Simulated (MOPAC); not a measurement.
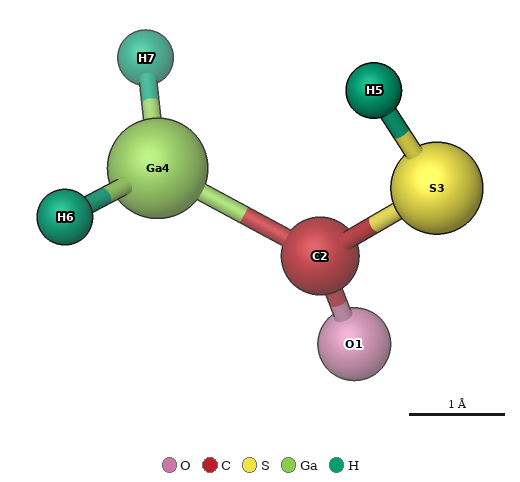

**Figure 1.** The structure as given in the input (ball-and-stick view, seen at a tilt; atoms are numbered from 1 in the order of the input). Sticks mark near contacts.

**Run report: CH₃GaOS, frequency calculation (part 1 of 2)**

CH₃GaOS, SMILES O=[C](S)[GaH2], computed with PM6-D3H4, closed shell, dispersion D3H4 (MOPAC 23.2.5).

The geometry was optimised with PM6-D3H4.

Input file (job.mop)
```
THERMO(200,600,200) FORCE PM6-D3H4 AUX(PRECISION=9) THREADS=1


O -0.110876 1 -1.681047 1 1.290997 1
C 0.157200 1 -0.750641 1 0.608053 1
S 1.941776 1 -0.391256 1 0.389165 1
Ga -0.992679 1 0.502304 1 -0.344089 1
H 1.948063 1 0.686306 1 -0.428535 1
H -1.378137 1 1.725572 1 0.418541 1
H -1.309737 1 0.138812 1 -1.756060 1
```

Machine: 1 thread of Intel Xeon @ 2.90GHz (Ice Lake), 64 GiB of memory available, shared host.

Launch command:
```bash
mopac job.mop
```

Output
```
MOPAC v23.2.5
PM6-D3H4 CALCULATION RESULTS

 *  PM6-D3H4   - CORRECT DISPERSION AND HYDROGEN BOND TERMS USING THE D3H4 METHOD
 *  FORCE      - FORCE CALCULATION SPECIFIED
 *  THREADS=1  - MULTI-THREADING NOT USED
 *  AUX        - OUTPUT AUXILIARY INFORMATION
 *  THERMO     - THERMODYNAMIC QUANTITIES TO BE CALCULATED
THERMO(200,600,200) FORCE PM6-D3H4 AUX(PRECISION=9) THREADS=1

   ATOM   CHEMICAL          X               Y               Z
  NUMBER   SYMBOL      (ANGSTROMS)     (ANGSTROMS)     (ANGSTROMS)

     1       O         -0.11087600  *  -1.68104700  *   1.29099700  *
     2       C          0.15720000  *  -0.75064100  *   0.60805300  *
     3       S          1.94177600  *  -0.39125600  *   0.38916500  *
     4      Ga         -0.99267900  *   0.50230400  *  -0.34408900  *
     5       H          1.94806300  *   0.68630600  *  -0.42853500  *
     6       H         -1.37813700  *   1.72557200  *   0.41854100  *
     7       H         -1.30973700  *   0.13881200  *  -1.75606000  *

          CARTESIAN COORDINATES

    NO.       ATOM           X           Y           Z

     1         O         -0.1109     -1.6810      1.2910
     2         C          0.1572     -0.7506      0.6081
     3         S          1.9418     -0.3913      0.3892
     4        Ga         -0.9927      0.5023     -0.3441
     5         H          1.9481      0.6863     -0.4285
     6         H         -1.3781      1.7256      0.4185
     7         H         -1.3097      0.1388     -1.7561

           Empirical Formula: C H3 O S Ga  =     7 atoms

      MOLECULAR POINT GROUP   :   Cs

      RHF CALCULATION, NO. OF DOUBLY OCCUPIED LEVELS = 11

          HEAT OF FORMATION =     -28.814639 KCALS/MOLE

          CARTESIAN COORDINATE DERIVATIVES

   NUMBER  ATOM         X            Y            Z

     1       O     -0.013253    -0.002641    -0.035657
     2       C      0.019056    -0.003299     0.060683
     3       S      0.003340     0.000753    -0.020667
     4      Ga     -0.006356     0.003366     0.009301
     5       H     -0.002579     0.001223     0.011682
     6       H     -0.007019    -0.006081    -0.009242
     7       H      0.006810     0.006679    -0.016099

 DIPOLE           X         Y         Z       TOTAL
 POINT-CHG.     3.701    -2.948     0.006     4.732
 HYBRID        -0.590     0.866     0.000     1.048
 SUM            3.111    -2.082     0.006     3.743

          GRADIENT NORM =   0.08218

          MOLECULAR WEIGHT =  132.83

          ROTATIONAL CONSTANTS IN CM(-1)

          A =    0.22189693   B =    0.06798209   C =    0.05324022

           PRINCIPAL MOMENTS OF INERTIA IN UNITS OF 10**(-40)*GRAM-CM**2

          A =      126.1520   B =      411.7666   C =      525.7821

          ORIENTATION OF MOLECULE IN FORCE CALCULATION

    NO.       ATOM         X         Y         Z

     1          O      -1.9485    0.3975    0.0034
     2          C      -0.7636    0.3975    0.0034
     3          S       0.0485    2.0414    0.0034
     4         Ga       0.5089   -1.0787   -0.0030
     5          H       1.3674    1.7411    0.0183
     6          H       0.9427   -1.5456   -1.3522
     7          H       0.9656   -1.5400    1.3405

    FIRST DERIVATIVES WILL BE USED IN THE CALCULATION OF SECOND DERIVATIVES

          ESTIMATED TIME TO COMPLETE CALCULATION =        0.33 SECONDS

    FOR POINT-GROUP Cs   THERE ARE   2 UNIQUE SYMMETRY FUNCTIONS.

 STEP:   1 TIME =     0.01 SECS, INTEGRAL =      0.01 TIME LEFT: 172799.98
 STEP:   2 TIME =     0.01 SECS, INTEGRAL =      0.02 TIME LEFT: 172799.98
 STEP:   3 TIME =     0.01 SECS, INTEGRAL =      0.02 TIME LEFT: 172799.97
 STEP:   4 TIME =     0.01 SECS, INTEGRAL =      0.03 TIME LEFT: 172799.96
 STEP:   5 TIME =     0.00 SECS, INTEGRAL =      0.04 TIME LEFT: 172799.96
 STEP:   6 TIME =     0.00 SECS, INTEGRAL =      0.04 TIME LEFT: 172799.95
 STEP:   7 TIME =     0.00 SECS, INTEGRAL =      0.04 TIME LEFT: 172799.95
 STEP:   8 TIME =     0.00 SECS, INTEGRAL =      0.05 TIME LEFT: 172799.95
 STEP:   9 TIME =     0.01 SECS, INTEGRAL =      0.05 TIME LEFT: 172799.94
 STEP:  10 TIME =     0.00 SECS, INTEGRAL =      0.06 TIME LEFT: 172799.93
 STEP:  11 TIME =     0.01 SECS, INTEGRAL =      0.07 TIME LEFT: 172799.93
 STEP:  12 TIME =     0.00 SECS, INTEGRAL =      0.07 TIME LEFT: 172799.92
 STEP:  13 TIME =     0.00 SECS, INTEGRAL =      0.07 TIME LEFT: 172799.92
 STEP:  14 TIME =     0.01 SECS, INTEGRAL =      0.08 TIME LEFT: 172799.91
 STEP:  15 TIME =     0.00 SECS, INTEGRAL =      0.09 TIME LEFT: 172799.91
 STEP:  16 TIME =     0.00 SECS, INTEGRAL =      0.09 TIME LEFT: 172799.90
 STEP:  17 TIME =     0.00 SECS, INTEGRAL =      0.09 TIME LEFT: 172799.90
 STEP:  18 TIME =     0.00 SECS, INTEGRAL =      0.10 TIME LEFT: 172799.89
 STEP:  19                       INTEGRAL =      0.10 TIME LEFT: 172799.89
 STEP:  20                       INTEGRAL =      0.10 TIME LEFT: 172799.89
 STEP:  21                       INTEGRAL =      0.10 TIME LEFT: 172799.89

(To convert to Hartree/Bohr^2, multiply by (10^(-21) x N x a0^2)/(4.184 x 627.51) =  0.0642)

           FORCE MATRIX IN MILLIDYNES/ANGSTROM

                  O  1       C  2       S  3      Ga  4       H  5       H  6
 ------------------------------------------------------------------------------
     O    1  14.337136
     C    2  12.974470  15.040750
     S    3   1.236594   1.951964   5.649983
    Ga    4   0.672438   2.550894   0.342546   7.275419
     H    5   0.153060   0.304907   4.129860   0.078729   4.141191
     H    6   0.054794   0.225095   0.049471   3.175870   0.005401   3.326510
     H    7   0.055297   0.225147   0.049637   3.176959   0.005428   0.194110

                  H  7
 ------------------
     H    7   3.326510

          HEAT OF FORMATION =     -28.814639 KCALS/MOLE

          ZERO POINT ENERGY      20.653 KCAL/MOL

           NORMAL COORDINATE ANALYSIS (Total motion = 1 Angstrom)

   Root No.       1         2         3         4         5         6         7         8

                 1 A"      1 A'      2 A"      2 A'      3 A"      3 A'      4 A"      4 A'

                 115.5     121.4     159.9     314.1     367.4     498.0     588.6     628.7

           1    0.0000    0.1014    0.0000   -0.0469   -0.0000   -0.1663   -0.0000    0.0277
           2    0.0000   -0.0286   -0.0000    0.3197    0.0001   -0.0549    0.0001   -0.0058
           3   -0.0148   -0.0003    0.0109    0.0007   -0.0612    0.0003   -0.0375   -0.0000
           4    0.0001    0.1070    0.0000   -0.0462    0.0001   -0.1680    0.0001    0.0205
           5    0.0000    0.0607   -0.0001   -0.0522   -0.0003   -0.0132   -0.0003   -0.0512
           6    0.0091   -0.0000    0.0444   -0.0001    0.1060    0.0002    0.1490   -0.0001
           7   -0.0000   -0.0582   -0.0000   -0.0916   -0.0000    0.0735    0.0000    0.0038
           8    0.0001    0.1230    0.0001   -0.0153    0.0000    0.1322    0.0000    0.0083
           9   -0.0003    0.0004   -0.0293    0.0001   -0.0058    0.0001   -0.0078    0.0000
          10   -0.0000   -0.0117    0.0000    0.0583    0.0000    0.0305   -0.0000   -0.0195
          11   -0.0000   -0.0595    0.0000   -0.0612    0.0000   -0.0472    0.0000   -0.0034
          12   -0.0021   -0.0001   -0.0026   -0.0002    0.0050   -0.0001   -0.0169    0.0000
          13    0.0002   -0.0382    0.0003   -0.0548   -0.0002    0.0107   -0.0000    0.0342
          14   -0.0006    0.2252   -0.0011    0.1659    0.0004   -0.1428    0.0001    0.1506
          15    0.2906    0.0000    0.4733    0.0005   -0.1772   -0.0007   -0.0664    0.0003
          16   -0.2556   -0.0919    0.1088    0.1158   -0.2189    0.0902    0.2247    0.2565
          17   -0.2266   -0.1460    0.1881    0.0504    0.1927    0.1182   -0.2395    0.2619
          18   -0.0062    0.0036   -0.0330   -0.0178   -0.1374   -0.0345    0.1503   -0.0031
          19    0.2555   -0.0930   -0.1089    0.1158    0.2187    0.0907   -0.2246    0.2565
          20    0.2265   -0.1469   -0.1879    0.0502   -0.1920    0.1182    0.2387    0.2619
          21   -0.0054   -0.0041   -0.0337    0.0178   -0.1386    0.0349    0.1517    0.0040

   Root No.       9        10        11        12        13        14        15

                 5 A'      6 A'      7 A'      8 A'      5 A"      9 A'     10 A'

                 730.4     779.5     870.2    1843.1    2366.0    2388.1    2676.1

           1    0.0037    0.0091   -0.0477   -0.3691   -0.0000   -0.0005   -0.0003
           2   -0.0040   -0.0033   -0.0252    0.0038   -0.0000   -0.0000    0.0003
           3    0.0000    0.0001   -0.0001    0.0002    0.0003   -0.0002   -0.0003
           4    0.0123    0.0085   -0.0245    0.5037   -0.0000    0.0012    0.0001
           5    0.1380    0.0095    0.1444   -0.0459   -0.0000   -0.0006   -0.0004
           6    0.0003    0.0000    0.0003   -0.0005   -0.0015   -0.0001   -0.0001
           7   -0.0182   -0.0029    0.0108    0.0025   -0.0000    0.0000   -0.0297
           8   -0.0154   -0.0059   -0.0397    0.0068    0.0000    0.0000    0.0069
           9   -0.0001   -0.0001    0.0001    0.0000   -0.0001    0.0001    0.0001
          10    0.0019    0.0065    0.0068   -0.0033    0.0000    0.0039    0.0000
          11   -0.0134   -0.0070   -0.0106    0.0042    0.0000   -0.0042   -0.0002
          12   -0.0000   -0.0000   -0.0001    0.0000   -0.0125   -0.0000    0.0001
          13   -0.0994   -0.0045    0.1609   -0.0144   -0.0000    0.0001    0.9457
          14   -0.3943   -0.0123    0.6493   -0.0591    0.0000   -0.0003   -0.2045
          15   -0.0009   -0.0001    0.0016   -0.0001   -0.0003    0.0003   -0.0008
          16    0.1706   -0.2995    0.0360    0.0101   -0.1501   -0.1373    0.0002
          17    0.1148    0.3109    0.0133    0.0199    0.1606    0.1475    0.0002
          18    0.0104   -0.1961    0.0024   -0.0130    0.4409    0.4532   -0.0001
          19    0.1707   -0.2991    0.0359    0.0100    0.1507   -0.1382   -0.0003
          20    0.1149    0.3101    0.0131    0.0198   -0.1626    0.1494    0.0001
          21   -0.0100    0.1980   -0.0025    0.0131    0.4401   -0.4521    0.0004

           MASS-WEIGHTED COORDINATE ANALYSIS (NORMAL COORDINATES)

   Root No.       1         2         3         4         5         6         7         8

                 1 A"      1 A'      2 A"      2 A'      3 A"      3 A'      4 A"      4 A'

                 115.5     121.4     159.9     314.1     367.4     498.0     588.6     628.7

           1    0.0003    0.3528    0.0001   -0.1172   -0.0003   -0.4886   -0.0001    0.1811
           2    0.0002   -0.0996   -0.0003    0.7981    0.0006   -0.1614    0.0007   -0.0380
           3   -0.1040   -0.0009    0.0712    0.0019   -0.3694    0.0008   -0.1973   -0.0003
           4    0.0004    0.3224    0.0002   -0.0999    0.0003   -0.4276    0.0005    0.1160
           5    0.0001    0.1830   -0.0006   -0.1129   -0.0014   -0.0337   -0.0015   -0.2899
           6    0.0555   -0.0000    0.2505   -0.0002    0.5545    0.0005    0.6790   -0.0008
           7   -0.0002   -0.2867   -0.0004   -0.3238   -0.0004    0.3058    0.0003    0.0351
           8    0.0006    0.6057    0.0007   -0.0541    0.0001    0.5497    0.0001    0.0767
           9   -0.0028    0.0018   -0.2703    0.0004   -0.0497    0.0004   -0.0578    0.0002
          10   -0.0002   -0.0850    0.0001    0.3038    0.0003    0.1872   -0.0004   -0.2666
          11   -0.0004   -0.4318    0.0001   -0.3188    0.0000   -0.2897    0.0003   -0.0465
          12   -0.0304   -0.0008   -0.0347   -0.0011    0.0631   -0.0008   -0.1855    0.0001
          13    0.0003   -0.0333    0.0005   -0.0343   -0.0002    0.0079   -0.0000    0.0561
          14   -0.0010    0.1965   -0.0018    0.1039    0.0007   -0.1053    0.0002    0.2471
          15    0.5117    0.0000    0.7742    0.0003   -0.2686   -0.0005   -0.0877    0.0006
          16   -0.4500   -0.0802    0.1780    0.0725   -0.3317    0.0665    0.2966    0.4209
          17   -0.3990   -0.1275    0.3076    0.0316    0.2921    0.0871   -0.3161    0.4298
          18   -0.0109    0.0032   -0.0540   -0.0112   -0.2082   -0.0255    0.1984   -0.0051
          19    0.4498   -0.0812   -0.1781    0.0725    0.3315    0.0669   -0.2965    0.4209
          20    0.3988   -0.1282   -0.3074    0.0315   -0.2911    0.0872    0.3151    0.4297
          21   -0.0096   -0.0036   -0.0552    0.0112   -0.2100    0.0257    0.2003    0.0066

   Root No.       9        10        11        12        13        14        15

                 5 A'      6 A'      7 A'      8 A'      5 A"      9 A'     10 A'

                 730.4     779.5     870.2    1843.1    2366.0    2388.1    2676.1
```

The MOPAC run behind this (7 atoms in its input) took 0.16 s (wall time) on one thread of Intel Xeon Platinum 8375C (Ice Lake). The machine was shared, so the time is rough.
